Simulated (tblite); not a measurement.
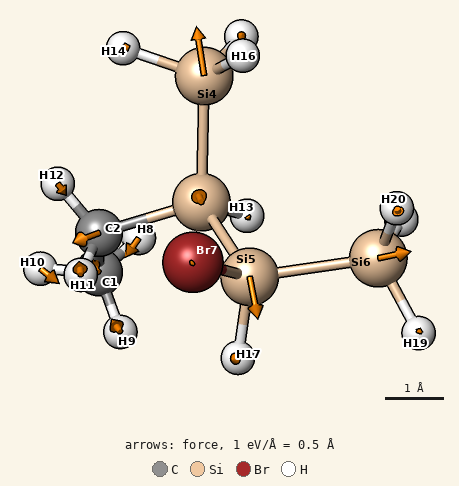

Starting geometry of C$_{2}$H$_{13}$BrSi$_{4}$ with the computed forces as orange arrows. Style: ball-and-stick. Shown at a tilt.

These are results of tblite 0.8.0, GFN2-xTB geometry optimisation, gas phase, not measurements. 

**Is this structure relaxed? If not, where do the atoms go?**

It isn't relaxed: the largest force vector, on a Si atom, is 1.77 eV/Å. The final displacements have little in common with the starting forces (cosine between the two patterns 0.16). Over 173 geometry steps the energy falls by 79.0 kJ/mol. The largest move after the best rigid fit is that of an H atom, 1.11 Å. Largest moves by element: H 1.11 Å, C 0.48 Å, Br 0.46 Å, Si 0.45 Å. Some distances before and after: Si–Si 2.202 → 2.347 Å, Si–Si 2.217 → 2.326 Å, Si–Si 2.242 → 2.322 Å, Br–Si 2.229 → 2.284 Å. Bond angles that change, for instance: Si–Si–Si 108.5° → 120.2°, Br–Si–H 108.0° → 97.3°, Si–Si–Br 114.2° → 104.7°. Among other motions, groups turn about C–Si by about 50°, C–C by about 20°. Cost: 3.8 s on 1 thread of Arm Neoverse N1 (shared host).
